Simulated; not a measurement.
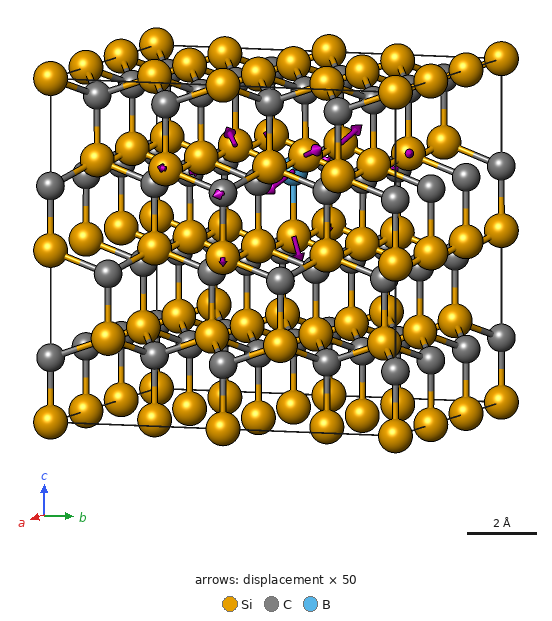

This is a relaxation of a defect cell of composition Si$_{48}$C$_{47}$B. The starting structure is drawn; purple arrows show the displacements, 50 times their true length.

The picture is a ball-and-stick view of the cell of the calculation, seen slightly off an axis.

These are results of DFT, HSE06, PAW, plane waves, not measurements. Settings: plane-wave cutoff 420 eV; k-point mesh 1 × 1 × 1; mesh shifted by (0.25, 0.25, 0.25); collinear spin; atoms relaxed in a fixed cell; force threshold 0.03 eV/Å; at most 80 steps.

Q: What did the optimiser do to the structure, and how much energy did it gain?

A: The B atom moves most: 0.027 Å along [2 −1 −1]. By element the largest moves are B 0.027 Å, Si 0.021 Å, C 0.012 Å. The cell stays as it was. Near-neighbour distances that change, for instance: B–Si 1.961 → 2.009 Å, C–Si 1.876 → 1.866 Å, B–Si 1.937 → 1.945 Å, B–Si 1.919 → 1.925 Å. Over 4 geometry steps the energy falls by 25.3 meV per cell of the calculation. The largest force component goes from 0.51 to 0.017 eV/Å. Cost: 2.1 min on 1 × NVIDIA H100 80GB HBM3 with 4 threads of AMD EPYC 7R13 Processor, peak memory 3.4 GiB.
